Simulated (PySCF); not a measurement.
**C₄H₈OSi₂: runs on many settings**

Which settings matter for C₄H₈OSi₂ (`[SiH3][SiH2]c1ccco1`)?

Programs: PySCF 2.14.0, with density-fitted response routines of our own. Each step states its level of theory. These are calculated values for one molecule in the gas phase, unless marked as measured. Atoms are numbered from 0 throughout.

## (1) The molecule as given

15 atoms, charge 0, multiplicity 1; geometry from: GFN2-xTB.

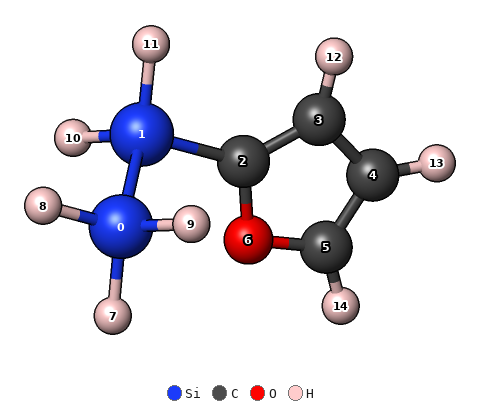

As it starts; silicon blue, carbon dark grey, oxygen red, hydrogen pink, atoms numbered.

## (2) Nuclear shieldings: PBE0/pcSseg-1

What the job is given:

```
{"job": {"kind": "nmr", "xc": "PBE0", "basis": "pcSseg-1"}, "charge": 0, "multiplicity": 1}
Si     2.721119     0.307627    -0.544693
Si     1.174368    -0.852794     0.724527
C     -0.560083    -0.285090     0.299470
C     -1.546018     0.357070     0.998143
C     -2.623113     0.550523     0.104474
C     -2.219350     0.015148    -1.079777
O     -0.980566    -0.486194    -0.975096
H      2.558077     0.079552    -1.983120
H      4.093489    -0.084718    -0.210256
H      2.640899     1.758145    -0.341037
H      1.214031    -2.306278     0.504050
H      1.294231    -0.646256     2.174100
H     -1.501228     0.648658     2.027777
H     -3.563264     1.020210     0.311024
H     -2.707006    -0.067615    -2.031497
```

Method: GIAO PBE0/pcSseg-1 NMR shielding, non-relativistic, gas phase.

On the command line:

```sh
$ OMP_NUM_THREADS=1 python probes_run.py task.json out
```

The driver reads the jobs from task.json and runs them one after another.

What it wrote:

```text
coarse grid: 13640 points
cycle   1  E = -810.7638848427  dE =  9.829e-01  |g| = 4.165e-01  |ddm| = 3.595e+00
cycle   2  E = -810.7508076716  dE =  1.308e-02  |g| = 5.084e-01  |ddm| = 7.422e-01
cycle   3  E = -810.8019438918  dE = -5.114e-02  |g| = 6.974e-02  |ddm| = 3.791e-01
cycle   4  E = -810.8025625579  dE = -6.187e-04  |g| = 3.507e-02  |ddm| = 5.925e-02
cycle   5  E = -810.8028130403  dE = -2.505e-04  |g| = 1.109e-02  |ddm| = 3.679e-02
cycle   6  E = -810.8028391842  dE = -2.614e-05  |g| = 4.380e-03  |ddm| = 1.334e-02
cycle   7  E = -810.8028440452  dE = -4.861e-06  |g| = 2.492e-04  |ddm| = 4.159e-03
final grid: 122872 points
cycle   8  E = -810.8528584735  dE = -1.660e-05  |g| = 1.027e-02  |ddm| = 2.818e-02
cycle   9  E = -810.8528235596  dE =  3.491e-05  |g| = 1.711e-02  |ddm| = 1.671e-02
cycle  10  E = -810.8528774826  dE = -5.392e-05  |g| = 1.967e-03  |ddm| = 1.126e-02
cycle  11  E = -810.8528784393  dE = -9.567e-07  |g| = 2.771e-04  |ddm| = 2.023e-03
cycle  12  E = -810.8528784527  dE = -1.334e-08  |g| = 1.238e-04  |ddm| = 2.820e-04
cycle  13  E = -810.8528784564  dE = -3.725e-09  |g| = 2.114e-05  |ddm| = 1.197e-04
cycle  14  E = -810.8528784565  dE = -8.799e-11  |g| = 1.016e-05  |ddm| = 3.167e-05
converged SCF energy = -810.8528784565

GIAO shielding tensors (ppm)
atom      isotropic    diamagn.    paramagn.     s11        s22        s33       span
  0 Si     467.326     879.799    -412.473    456.101    466.816    479.061     22.960
  1 Si     437.407     881.327    -443.920    415.223    430.992    466.006     50.783
  2 C       33.523     257.936    -224.414    -39.551     32.233    107.886    147.438
  3 C       57.038     254.625    -197.587    -43.154     60.909    153.361    196.515
  4 C       69.903     258.354    -188.451    -18.286     65.253    162.742    181.027
  5 C       32.368     250.696    -218.329    -47.304     37.430    106.978    154.281
  6 O       12.712     398.165    -385.453   -130.758    -88.236    257.129    387.886
  7 H       28.047      29.126      -1.079     24.281     26.566     33.293      9.012
  8 H       28.304      28.216       0.088     24.990     25.613     34.308      9.318
  9 H       28.334      29.197      -0.863     25.011     26.478     33.513      8.502
 10 H       27.001      28.664      -1.663     23.702     25.090     32.212      8.511
 11 H       27.224      29.493      -2.269     23.305     26.296     32.071      8.766
 12 H       24.634      33.044      -8.410     22.476     23.869     27.556      5.080
 13 H       25.039      31.252      -6.213     23.176     25.669     26.272      3.095
 14 H       23.821      29.833      -6.013     21.081     24.542     25.839      4.759
```

Wall time 51 s (1 thread of Arm Neoverse N1, shared host); peak memory 0.78 GiB.

Shifts follow as δ = σ(reference) − σ, with reference shieldings (ppm) from runs at the same level and on the same kind of geometry: ¹H TMS 31.72, ¹³C TMS 186.9, ²⁹Si TMS 349.2, ¹⁷O H2O 336.1. The references are single molecules in the gas phase, so shifts against H2O, NH3, PH3, H3PO4 or CFCl3 are not on the usual liquid scales and can be off by tens of ppm. Atoms listed in one row are averaged.

```csv
atoms,environment,σ (ppm),δ (ppm),δ scaled to CDCl3
C5,aromatic CH next to the ring oxygen,32.4,154.6,148.9
C2,substituted aromatic carbon next to the ring oxygen,33.5,153.4,147.8
C3,aromatic CH,57.0,129.9,124.9
C4,aromatic CH,69.9,117.0,112.3
H14,hydrogen on an aromatic CH next to the ring oxygen,23.82,7.90,7.55
H12,hydrogen on an aromatic CH,24.63,7.08,6.78
H13,hydrogen on an aromatic CH,25.04,6.68,6.40
"H10, H11","hydrogen on a silicon bonded to C, Si",27.11,4.60,–
"H7, H8, H9",hydrogen on a silicon bonded to Si,28.23,3.49,–
Si1,"silicon bonded to C, Si, 2 H",437.4,-88.2,–
Si0,"silicon bonded to Si, 3 H",467.3,-118.2,–
O6,aromatic ring oxygen,12.7,323.4,–
```

The scaled column applies a straight-line fit of computed shieldings to shifts measured in CDCl3 (root-mean-square error 0.16 ppm for H, 1.9 ppm for C).

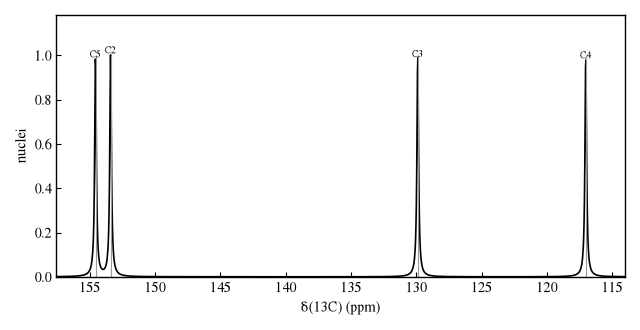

¹³C lines at the computed shifts, without couplings. Lines are broadened to a width of 0.15 ppm (Lorentzian).

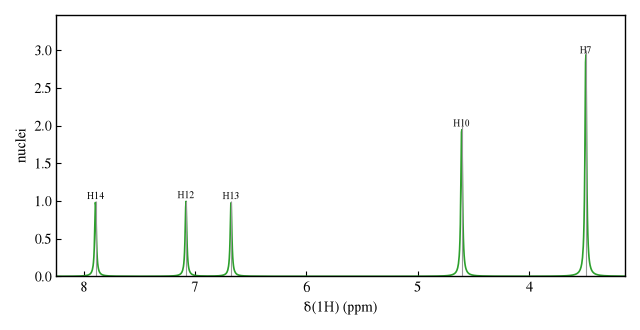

¹H lines at the computed shifts, without couplings. Lines are broadened to a width of 0.02 ppm (Lorentzian).

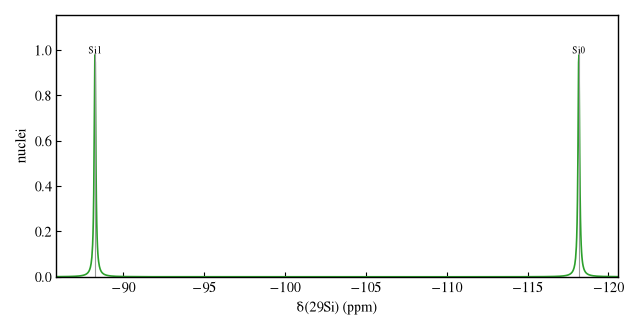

²⁹Si lines at the computed shifts, without couplings. Lines are broadened to a width of 0.12 ppm (Lorentzian).

Charges from the same density, by scheme (e):

```csv
atoms,Mulliken,IAO,Hirshfeld,ESP fit
Si0,0.19,0.28,0.21,0.28
Si1,0.40,0.47,0.24,0.14
C2,-0.07,-0.12,-0.05,0.02
C3,-0.14,-0.20,-0.08,-0.16
C4,-0.16,-0.23,-0.09,-0.29
C5,0.16,0.01,0.01,-0.03
O6,-0.37,-0.23,-0.06,-0.13
```

Mulliken charges:

Si0 0.19; Si1 0.40; C2 -0.07; C3 -0.14; C4 -0.16; C5 0.16; O6 -0.37; H7 -0.05; H8 -0.06; H9 -0.06; H10 -0.05; H11 -0.07; H12 0.09; H13 0.09; H14 0.10

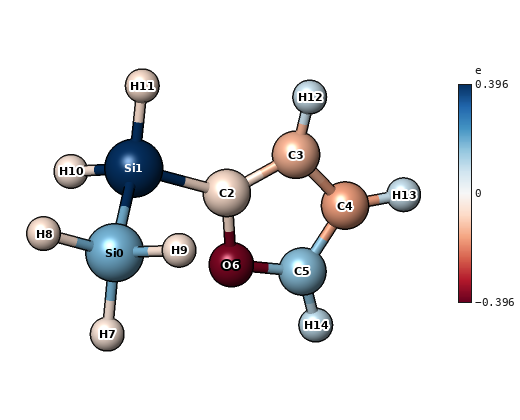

Mulliken charges, as colours on the atoms.

Mayer bond orders: Si0–Si1 0.91, Si1–C2 0.87, C2–C3 1.56, C3–C4 1.27, C4–C5 1.59, C5–O6 1.10, O6–C2 1.01.

Ring of atoms C2, C3, C4, C5, O6: NICS(0) -11.8, NICS(1) -10.7, NICS(1)zz -27.7 ppm (means of both faces).

The fields below are evaluated on a grid from the run's orbitals.

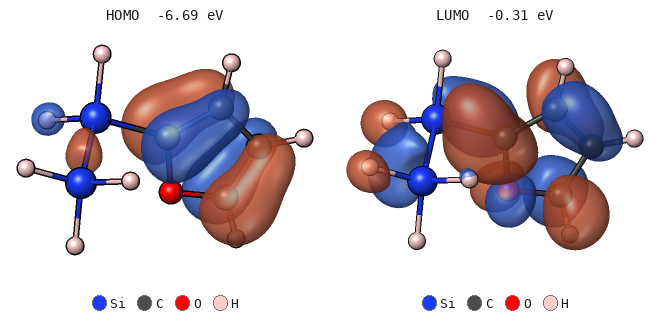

Frontier orbitals at PBE0/pcSseg-1; each surface holds 70 % of the orbital's density, blue and red mark the sign.

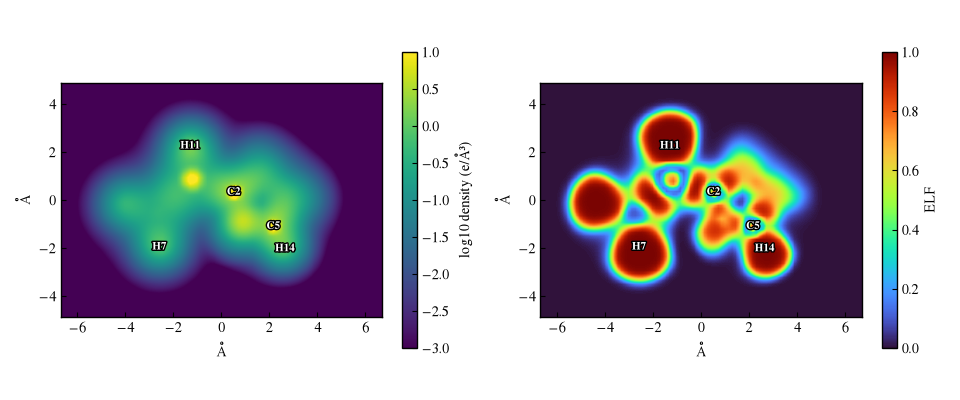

Density (left) and ELF (right) in a plane through or near 5 of the atoms.

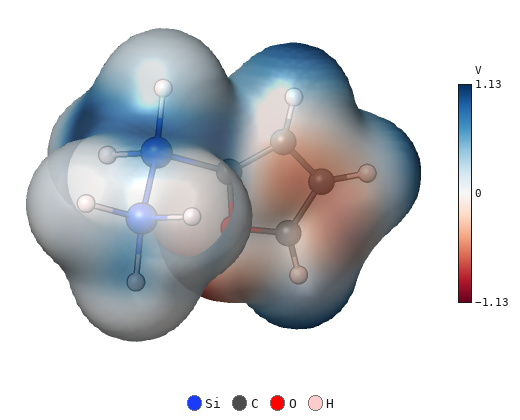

Electrostatic potential on the surface of density 0.002 e/bohr³; red is low, blue high. It runs from -0.73 V near O6 to 1.13 V near H14.

## (3) TDDFT and polarisability: PBE0/def2-SVPD

The job, as its differences from that of step 2:

```diff
@@ -1,2 +1,2 @@
-{"job": {"kind": "nmr", "xc": "PBE0", "basis": "pcSseg-1"}, "charge": 0, "multiplicity": 1}
+{"job": {"kind": "uv", "xc": "PBE0", "basis": "def2-SVPD", "nstates": 6, "ntriplets": 2}, "charge": 0, "multiplicity": 1}
 Si     2.721119     0.307627    -0.544693
```

Level: TDDFT PBE0/def2-SVPD, vertical, gas phase, core orbitals frozen in the response.

What it wrote:

```text
coarse grid: 13640 points
cycle   1  E = -810.4166749966  dE =  9.335e-01  |g| = 3.938e-01  |ddm| = 6.534e+00
cycle   2  E = -810.4021000707  dE =  1.457e-02  |g| = 4.905e-01  |ddm| = 1.227e+00
cycle   3  E = -810.4530811813  dE = -5.098e-02  |g| = 6.464e-02  |ddm| = 5.606e-01
cycle   4  E = -810.4535926347  dE = -5.115e-04  |g| = 3.604e-02  |ddm| = 1.234e-01
cycle   5  E = -810.4538762477  dE = -2.836e-04  |g| = 1.071e-02  |ddm| = 6.748e-02
cycle   6  E = -810.4539017247  dE = -2.548e-05  |g| = 4.068e-03  |ddm| = 3.006e-02
cycle   7  E = -810.4539060880  dE = -4.363e-06  |g| = 3.016e-04  |ddm| = 7.886e-03
final grid: 122872 points
cycle   8  E = -810.5638787001  dE = -1.655e-05  |g| = 9.359e-03  |ddm| = 1.088e-01
cycle   9  E = -810.5638478280  dE =  3.087e-05  |g| = 1.567e-02  |ddm| = 2.655e-02
cycle  10  E = -810.5638957989  dE = -4.797e-05  |g| = 1.822e-03  |ddm| = 1.787e-02
cycle  11  E = -810.5638966721  dE = -8.732e-07  |g| = 2.073e-04  |ddm| = 3.867e-03
cycle  12  E = -810.5638966800  dE = -7.846e-09  |g| = 1.082e-04  |ddm| = 5.860e-04
cycle  13  E = -810.5638966828  dE = -2.868e-09  |g| = 2.110e-05  |ddm| = 2.168e-04
cycle  14  E = -810.5638966829  dE = -1.082e-10  |g| = 1.070e-05  |ddm| = 6.307e-05
converged SCF energy = -810.5638966829

Static polarisability (au): isotropic 106.314, principal 85.038 99.409 134.495

Singlet excitations
state   eV       nm        f      main configurations
  1   5.6017    221.3   0.23245   H->L 0.67, H->L+1 0.29
  2   5.7466    215.8   0.12865   H->L+1 0.69, H->L 0.28
  3   6.0013    206.6   0.04090   H->L+2 0.95
  4   6.3826    194.3   0.00173   H->L+3 0.94
  5   6.6163    187.4   0.00542   H-1->L 0.40, H->L+4 0.30, H->L+5 0.15
  6   6.6496    186.5   0.01054   H->L+4 0.61, H-1->L 0.13, H->L+5 0.12

Triplet excitations (Tamm-Dancoff, eV): 3.8003 5.2676
```

It took 70 s on 1 thread of Arm Neoverse N1, shared host; peak memory 0.81 GiB.

Frontier orbitals and where they lie:

```csv
orbital,eV,atoms
HOMO−3,-9.48,"Si0 22 %, Si1 19 %, H9 18 %"
HOMO−2,-8.77,"Si0 30 %, Si1 30 %, C2 10 %"
HOMO−1,-8.27,"C4 28 %, C3 26 %, O6 23 %"
HOMO,-6.69,"C2 26 %, C5 25 %, C3 14 %"
LUMO,-0.39,"C2 17 %, C5 15 %, C3 14 %"
LUMO+1,0.08,"Si1 30 %, Si0 25 %, H11 12 %"
LUMO+2,0.29,"Si0 31 %, Si1 29 %, H9 13 %"
```

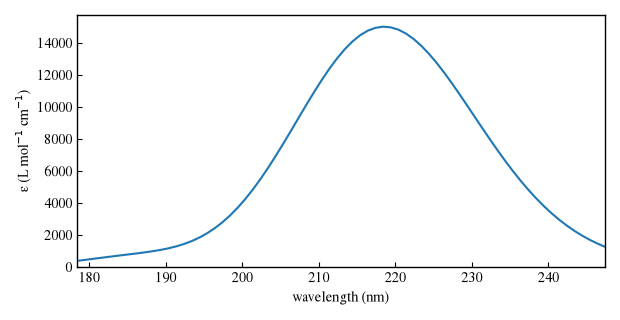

Absorption spectrum: each of the 6 states is a Gaussian band of 0.4 eV half-width at 1/e. Beyond the last state computed it falls off for lack of states.

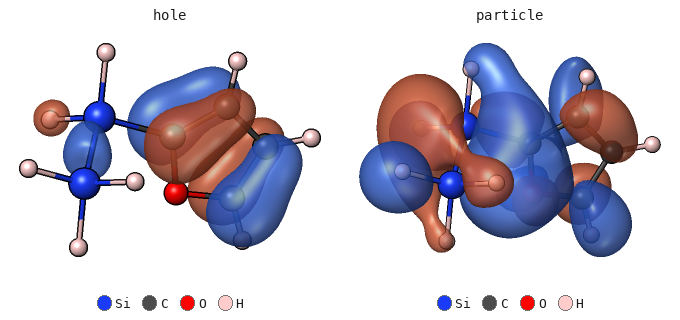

Leading natural transition orbitals of singlet state 1: the electron leaves the hole (left) for the particle orbital (right).

Ground-state properties from the same run:

```csv
property,computed
dipole moment (D),0.95
polarisability (Å³),15.75
HOMO–LUMO gap (eV),6.29
−ε(HOMO) (eV),6.69
```

(Part 1 of 3 ends here.)
